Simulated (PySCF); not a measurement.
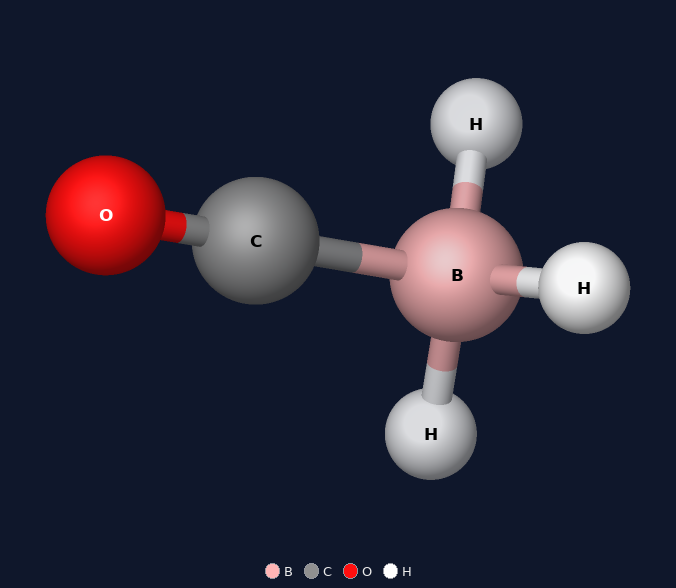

Rendered structure (ball-and-stick style). Every bond is drawn as one stick, whatever its order.

Computed geometry: PBE0-D3(BJ)/def2-SVP optimisation. No frequency run is at hand to confirm it as a minimum.

> Which formula does it have?

CH₃BO, 6 atoms: 1 carbon, 3 hydrogen, 1 boron and 1 oxygen.

> What is its SMILES?

[BH3-]C#[O+]

The PBE0-D3(BJ)/def2-SVP geometry optimisation behind this (6 atoms in its input) took 7.7 s of wall time on one thread (processor not recorded).
